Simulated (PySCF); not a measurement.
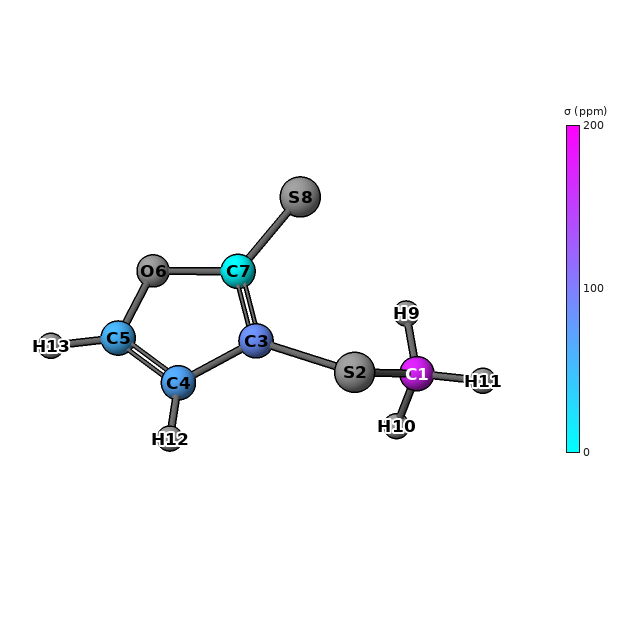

Atoms are coloured by their isotropic NMR shieldings (C only, the others grey). The species has charge −1 and is a spin singlet. The computed structure is the end point of a GFN2-xTB optimisation. No frequency run is at hand to confirm it as a minimum. Level of theory: GIAO PBE0/pcSseg-1 NMR shielding, non-relativistic, gas phase (PySCF 2.14.0).

List the isotropic NMR shieldings of the C atoms.

```csv
atom,σ (ppm)
C1,172.1
C3,85.2
C4,66.6
C5,57.1
C7,2.8
```

Timing: a run of the PBE0/pcSseg-1 NMR shielding calculation behind this took 42 s on one thread of Intel Xeon Platinum 8259CL. Shared host.
